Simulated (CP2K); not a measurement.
# GFN2-xTB run of SnCl2F (SMILES [F][Sn]([Cl])[Cl])

Aim: the vertical ionisation energy of SnCl2F at GFN2-xTB, from 2 runs. 

Program for the calculation: CP2K 2026.2.

1 further run of the same task is left out (set aside as unsound or not needed).

## 1. The system as given

The species is SnCl2F (4 atoms), meant as a doublet with charge 0. As SMILES, `[F][Sn]([Cl])[Cl]`. Geometry: relaxed at PBE0-D4/def2-TZVP.

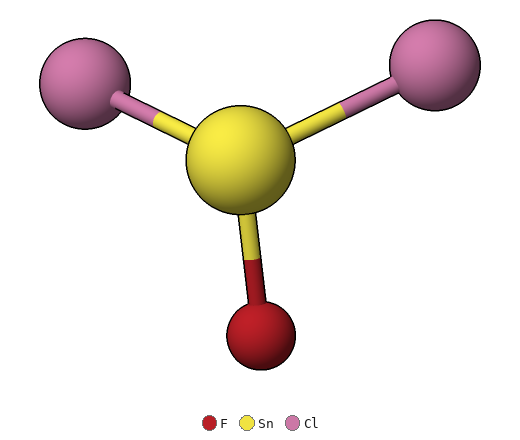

Viewed from a chosen angle; fluorine red, tin yellow, chlorine pink.

## 2. Energy and gradient at GFN2-xTB

The input, gas.inp:

```
&FORCE_EVAL
 METHOD Quickstep
 &DFT
  MULTIPLICITY 2
  UKS T
  &QS
   METHOD XTB
   EPS_DEFAULT 1.0E-10
   &XTB
    GFN_TYPE TBLITE
    &TBLITE
     METHOD GFN2
    &END TBLITE
    CHECK_ATOMIC_CHARGES F
   &END XTB
  &END QS
  &POISSON
   PERIODIC NONE
   POISSON_SOLVER ANALYTIC
  &END POISSON
  &SCF
   SCF_GUESS ATOMIC
   EPS_SCF 1.0E-06
   MAX_SCF 150
   ADDED_MOS 8
   &DIAGONALIZATION
    ALGORITHM STANDARD
   &END DIAGONALIZATION
   &MIXING
    METHOD DIRECT_P_MIXING
    ALPHA 0.4
   &END MIXING
   &SMEAR ON
    METHOD FERMI_DIRAC
    ELECTRONIC_TEMPERATURE [K] 300
   &END SMEAR
  &END SCF
  &PRINT
   &MOMENTS
    PERIODIC F
    REFERENCE COM
    MAX_MOMENT 1
   &END MOMENTS
   &MO ON
    ENERGIES T
    OCCUPATION_NUMBERS T
    NDIGITS 6
    &EACH
     QS_SCF 0
    &END EACH
    ADD_LAST NUMERIC
   &END MO
   &HIRSHFELD OFF
   &END HIRSHFELD
  &END PRINT
 &END DFT
 &SUBSYS
  &CELL
   ABC 19.3 18.2 18.5
   PERIODIC NONE
  &END CELL
  &COORD
   F     -1.342200    -0.947800     0.824100
   Sn    -0.021000     0.389300     0.457000
   Cl     1.999000    -0.756900     0.326700
   Cl    -0.580300     1.255100    -1.628300
  &END COORD
  &TOPOLOGY
   &CENTER_COORDINATES
   &END CENTER_COORDINATES
  &END TOPOLOGY
 &END SUBSYS
 &PRINT
  &FORCES ON
  &END FORCES
 &END PRINT
&END FORCE_EVAL

&GLOBAL
 PROJECT gas
 RUN_TYPE ENERGY_FORCE
 PRINT_LEVEL MEDIUM
&END GLOBAL
```

Run with:

```bash
$ OMP_NUM_THREADS=1 cp2k.psmp -i gas.inp -o gas.out
```

The program printed:

```text
CP2K| version string:                                       CP2K version 2026.2
[...]
 GLOBAL| Method name                                                        CP2K
[...]
 GLOBAL| Run type                                                   ENERGY_FORCE
[...]
                             - Atoms:                                          4
[...]
                             - Spherical basis functions:                     31
[...]
 Number of electrons:                                                         13
[...]
  *** SCF run converged in    28 steps ***
[...]
  Fermi energy:                                                -0.41746862237761
[...]
 TB_DIPOLE| Moment [Debye]          1.12752471       2.10262921       0.67585396
 TB_DIPOLE| Derivative [a.u.]       0.00000000       0.00000000       0.00000000
[...]
 ENERGY| Total FORCE_EVAL ( QS ) energy [hartree]            -16.053065927146520
 FORCES| Atomic forces [hartree/bohr]
 FORCES|   Atom     x               y               z               |f|
 FORCES|      1 -2.62470982E-02 -2.81737701E-02  5.63332048E-03   3.89153669E-02
 FORCES|      2  1.72805849E-02  3.28074381E-02  1.09822860E-02   3.86724349E-02
 FORCES|      3  1.30975193E-02 -9.03687166E-03 -1.77485968E-03   1.60112519E-02
 FORCES|      4 -4.13100607E-03  4.40320359E-03 -1.48407468E-02   1.60218968E-02
 FORCES| Sum     9.54097912E-18 -3.46944695E-18 -2.77555756E-17
 FORCES| Total atomic force                                       2.95540069E-17
[...]
```

Run time: 0.54 s. Hardware: 1 thread of Arm Neoverse N1, shared host; peak memory 0.14 GiB.

## 3. The singlet cation at the same level

The input, qs.inp:

```
&GLOBAL
  PROJECT_NAME qs
  RUN_TYPE ENERGY_FORCE
  PRINT_LEVEL MEDIUM
&END GLOBAL

&FORCE_EVAL
  METHOD QS
  &DFT
    CHARGE 1
    &QS
      METHOD XTB
      EPS_DEFAULT 1.0E-10
      &XTB
        GFN_TYPE TBLITE
        &TBLITE
          METHOD GFN2
        &END TBLITE
        CHECK_ATOMIC_CHARGES F
      &END XTB
    &END QS
    &POISSON
      PERIODIC NONE
      POISSON_SOLVER ANALYTIC
    &END POISSON
    &SCF
      SCF_GUESS ATOMIC
      EPS_SCF 1.0E-06
      MAX_SCF 150
      ADDED_MOS 2
      &DIAGONALIZATION
        ALGORITHM STANDARD
      &END DIAGONALIZATION
      &MIXING
        METHOD DIRECT_P_MIXING
        ALPHA 0.4
      &END MIXING
      &SMEAR ON
        METHOD FERMI_DIRAC
        ELECTRONIC_TEMPERATURE [K] 300
      &END SMEAR
    &END SCF
    ! extra output
    &PRINT
      &MOMENTS
        PERIODIC F
        REFERENCE COM
        MAX_MOMENT 1
      &END MOMENTS
      &MO ON
        ENERGIES T
        OCCUPATION_NUMBERS T
        NDIGITS 6
        &EACH
          QS_SCF 0
        &END EACH
        ADD_LAST NUMERIC
      &END MO
      &HIRSHFELD OFF
      &END HIRSHFELD
    &END PRINT
  &END DFT
  ! atoms, cell and kinds
  &SUBSYS
    &CELL
      ABC 19.3 18.2 18.5
      PERIODIC NONE
    &END CELL
    &COORD
      F     -1.342200    -0.947800     0.824100
      Sn    -0.021000     0.389300     0.457000
      Cl     1.999000    -0.756900     0.326700
      Cl    -0.580300     1.255100    -1.628300
    &END COORD
    &TOPOLOGY
      &CENTER_COORDINATES
      &END CENTER_COORDINATES
    &END TOPOLOGY
  &END SUBSYS
  &PRINT
    &FORCES ON
    &END FORCES
  &END PRINT
&END FORCE_EVAL
```

Run with:

```bash
$ OMP_NUM_THREADS=1 cp2k.psmp qs.inp > qs.out
```

The program printed:

```text
CP2K| version string:                                       CP2K version 2026.2
[...]
 GLOBAL| Method name                                                        CP2K
[...]
 GLOBAL| Run type                                                   ENERGY_FORCE
[...]
                             - Atoms:                                          4
[...]
                             - Spherical basis functions:                     31
[...]
 Number of electrons:                                                         24
[...]
  *** SCF run converged in    40 steps ***
[...]
  Fermi energy:                                                -0.65580326439166
[...]
 TB_DIPOLE| Moment [Debye]          1.98998057       1.30836477      -1.27921600
 TB_DIPOLE| Derivative [a.u.]       0.00000000       0.00000000       0.00000000
[...]
 ENERGY| Total FORCE_EVAL ( QS ) energy [hartree]            -15.525819922335982
 FORCES| Atomic forces [hartree/bohr]
 FORCES|   Atom     x               y               z               |f|
 FORCES|      1 -1.19950235E-02 -8.44485003E-03  7.13378093E-03   1.63121706E-02
 FORCES|      2  1.79609308E-02  6.14162136E-04 -2.30475046E-02   2.92260107E-02
 FORCES|      3 -4.60094549E-03  5.17688145E-03  6.73367920E-03   9.65977414E-03
 FORCES|      4 -1.36496179E-03  2.65380644E-03  9.18004452E-03   9.65292840E-03
 FORCES| Sum    -9.97465999E-18  3.38271078E-17  1.90819582E-17
 FORCES| Total atomic force                                       4.00984812E-17
[...]
```

Wall time 0.52 s (1 thread of Arm Neoverse N1, shared host); peak memory 0.14 GiB.

## 4. Summary of results

Level: GFN2-xTB.

| quantity | value |
| --- | --- |
| doublet SnCl2F: total energy | -16.05307 Eh |
| doublet SnCl2F: dipole moment (from atomic charges alone) | 2.48 D |
| doublet SnCl2F: HOMO energy (highest over α and β) | -11.49 eV |
| doublet SnCl2F: LUMO energy (lowest over α and β) | -11.23 eV |
| doublet SnCl2F: largest force on an atom | 2.001 eV/Å |
| singlet cation: total energy | -15.52582 Eh |
| singlet cation: HOMO energy | -18.42 eV |
| singlet cation: LUMO energy | -17.27 eV |
| singlet cation: HOMO–LUMO gap | 1.15 eV |
| singlet cation: largest force on an atom | 1.503 eV/Å |
| vertical ionisation energy (to the singlet cation) | 14.347 eV |

What this shows: Removing an electron at fixed nuclei costs 14.35 eV (1384 kJ/mol). The largest force (doublet SnCl2F) is 2.00 eV/Å: the shape isn't a stationary point for this species at this level. Only the singlet of the ionised species was computed; a triplet could lie lower. xTB total energies overstate such differences by several eV unless an empirical shift is taken off; none is applied here. The dipole (doublet SnCl2F) comes from point charges on the atoms alone, without atomic dipoles, so it is partial.
